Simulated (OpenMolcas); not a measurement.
# SF (Monosulfur monofluoride), step by step

Wanted: a single-point energy (UHF/ANO-S-MB), then a single-point energy (CASSCF(5,4)/ANO-S-VDZP), then a single-point energy (CASPT2(5,4)/ANO-S-VDZP) of SF (Monosulfur monofluoride). 

The calculation is run with OpenMolcas 26.06.

## Step 1: The structure to begin with

The species is SF (2 atoms), meant as a doublet with charge 0. As SMILES, `F[S]`. The shape is that of a GFN2-xTB optimisation.

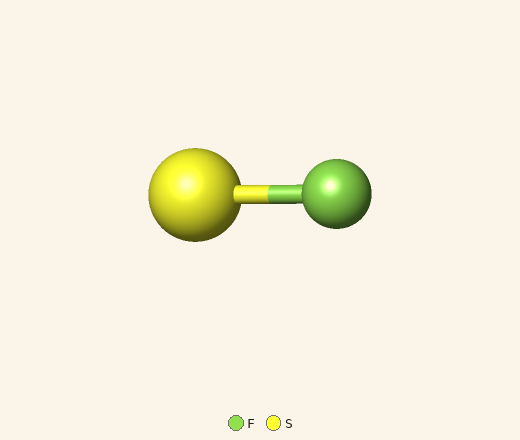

Viewed from a chosen angle; fluorine green, sulfur yellow.

## Step 2: The energy at UHF/ANO-S-MB (run 1)

coord.xyz

```xyz
2

F      0.000000     0.000000     0.000000
S      0.000000     0.000000     1.626530
```

step1.inp

```
>>> EXPORT MOLCAS_PRINT=2

&GATEWAY
  Coord=coord.xyz
  Basis=ANO-S-MB
  Group=NoSym

&SEWARD

&SCF
  UHF
  Spin=2
  PrOrbitals=0
```

Command:

```
$ export MOLCAS_MEM=1860
$ pymolcas step1.inp > step1.log
```

The program printed:

```text
--- Start Module: gateway ---
[...]
--- Stop Module: gateway /rc=_RC_ALL_IS_WELL_ ---
--- Start Module: seward ---
[...]
      Basis functions           14
--- Stop Module: seward /rc=_RC_ALL_IS_WELL_ ---
--- Start Module: scf ---
[...]
       Convergence after  11 Iterations
[...]
::    Total SCF energy                               -496.8352381710
[...]
      Total spin, S                                     0.5012843095
[...]
      Total electronic charge=   25.000000
      Total            charge=   -0.000000
[...]
      Dipole Moment (debye):
      Origin of the operator (angstrom)=    0.0000    0.0000    1.0203
                   X= -3.8803E-16               Y= -9.6154E-17               Z=  1.3427E+00           Total=  1.3427E+00
      Quadrupole Moment (debye*angstrom):
[...]
--- Stop Module: scf /rc=_RC_ALL_IS_WELL_ ---
[...]
```

Run time: 1.6 s. Hardware: 1 thread of Arm Neoverse V2, shared host; peak memory 0.37 GiB.

## Step 3: The energy at CASSCF(5,4)/ANO-S-VDZP (RICD fitting) (run 2)

coord.xyz is that of step 2.

step2.input

```
>>> EXPORT MOLCAS_PRINT=2
&GATEWAY
Coord=coord.xyz
Basis=ANO-S-MB
Group=NoSym
&SEWARD
&RASSCF
FileOrb=$CurrDir/step1.UnaOrb
Spin=2
Nactel=5 0 0
Inactive=10
Ras2=4
OrbListing=Nothing
>>> COPY $Project.RunFile RUNFIL1
>>> COPY $Project.RasOrb INPORB
&GATEWAY
Coord=coord.xyz
Basis=ANO-S-VDZP
Group=NoSym
RICD
&SEWARD
>>> COPY $Project.RunFile RUNFIL2
&EXPBAS
&RASSCF
FileOrb=$Project.ExpOrb
Spin=2
Nactel=5 0 0
Inactive=10
Ras2=4
OrbListing=Nothing
OrbAppear=Compact
```

Command:

```
$ export MOLCAS_MEM=1860
$ pymolcas step2.input > step2.log
```

The program printed:

```text
--- Start Module: gateway ---
[...]
      Basis functions           14
[...]
      Number of active orbitals                  4
[...]
      Spin quantum number                      0.5
[...]
      Active orbitals                            4
[...]
      Number of CSFs                            20
[...]
      Number of root(s) required                 1
[...]
      Convergence after 11 iterations
[...]
      printout of CI-coefficients larger than  0.05 for root  1
      energy=    -496.862953
      conf/sym  1111     Coeff  Weight
             1  22u0  -0.98567 0.97155
            12  20u2  -0.16183 0.02619
      Natural orbitals and occupation numbers for root  1
      sym 1:   1.996655   1.947031   1.000000   0.056313
      ************************************************************************************************************************
      *                                                    Final results                                                     *
[...]
::    RASSCF root number  1 Total energy:   -496.86295262
[...]
      Basis functions           32
[...]
--- Start Module: expbas ---
[...]
      Convergence after 23 iterations
[...]
      Natural orbitals and occupation numbers for root  1
      sym 1:   1.993451   1.962548   1.006078   0.037923
      ************************************************************************************************************************
      *                                                    Final results                                                     *
[...]
::    RASSCF root number  1 Total energy:   -496.96527820
[...]
      Dipole Moment (debye):
      Origin of the operator (angstrom)=    0.0000    0.0000    1.0203
                   X=  1.2442E-13               Y= -6.5563E-13               Z=  1.1899E+00           Total=  1.1899E+00
      Quadrupole Moment (debye*angstrom):
[...]
```

Run time: 3.6 s. Hardware: 1 thread of Arm Neoverse V2, shared host; peak memory 0.37 GiB.

## Step 4: The energy at CASPT2(5,4)/ANO-S-VDZP (RICD fitting, ipea shift 0.25 Eh, pt2 variant SS) (run 3)

coord.xyz is that of step 3.

step3.input

```
>>> EXPORT MOLCAS_PRINT=2
&gateway
coord=coord.xyz
basis=ANO-S-VDZP
group=NoSym
ricd
&seward
&rasscf
fileorb=$CurrDir/step2.RasOrb
spin=2
nactel=5 0 0
inactive=10
ras2=4
orblisting=Nothing
orbappear=Compact
&caspt2
imaginary=0.2
```

Command:

```
$ export MOLCAS_MEM=1860
$ pymolcas step3.input > step3.log
```

The program printed:

```text
--- Start Module: gateway ---
[...]
--- Stop Module: gateway /rc=_RC_ALL_IS_WELL_ ---
[...]
      Basis functions           32
[...]
--- Start Module: rasscf ---
[...]
      Number of active orbitals                  4
[...]
      Spin quantum number                      0.5
[...]
      Active orbitals                            4
[...]
      Number of CSFs                            20
[...]
      Number of root(s) required                 1
[...]
      Convergence after  4 iterations
[...]
      printout of CI-coefficients larger than  0.05 for root  1
      energy=    -496.965278
      conf/sym  1111     Coeff  Weight
             1  22u0  -0.98894 0.97801
            12  20u2  -0.12368 0.01530
            17  uu2d   0.05901 0.00348
      Natural orbitals and occupation numbers for root  1
      sym 1:   1.993451   1.962550   1.006078   0.037921
      ************************************************************************************************************************
      *                                                    Final results                                                     *
[...]
::    RASSCF root number  1 Total energy:   -496.96527820
[...]
      Total electronic charge=   25.000000
      Total            charge=   -0.000000
[...]
      Dipole Moment (debye):
      Origin of the operator (angstrom)=    0.0000    0.0000    1.0203
                   X=  4.4377E-13               Y= -1.7689E-13               Z=  1.1899E+00           Total=  1.1899E+00
      Quadrupole Moment (debye*angstrom):
[...]
--- Stop Module: rasscf /rc=_RC_ALL_IS_WELL_ ---
--- Start Module: caspt2 ---
[...]
      E2 (Variational):          -0.2770831170
      Total energy:            -497.2423613192
[...]
      Reference weight:           0.91894
[...]
::    CASPT2 Root  1     Total energy:   -497.24236132
[...]
--- Stop Module: caspt2 /rc=_RC_ALL_IS_WELL_ ---
[...]
```

Wall time 1.8 s (1 thread of Arm Neoverse V2, shared host); peak memory 0.082 GiB.

## Step 5: Results

| quantity | value |
| --- | --- |
| run 1, UHF/ANO-S-MB: total energy | -496.83524 Eh |
| run 1, UHF/ANO-S-MB: dipole moment | 1.34 D |
| run 1, UHF/ANO-S-MB: HOMO energy (highest over α and β) | -11.30 eV |
| run 1, UHF/ANO-S-MB: LUMO energy (lowest over α and β) | -0.79 eV |
| run 1, UHF/ANO-S-MB: ⟨S²⟩ | 0.753 |
| run 2, CASSCF(5,4)/ANO-S-VDZP: total energy | -496.96528 Eh |
| run 2, CASSCF(5,4)/ANO-S-VDZP: dipole moment (CASSCF density) | 1.19 D |
| run 3, CASPT2(5,4)/ANO-S-VDZP: total energy | -497.24236 Eh |
| run 3, CASPT2(5,4)/ANO-S-VDZP: dipole moment (CASSCF density) | 1.19 D |
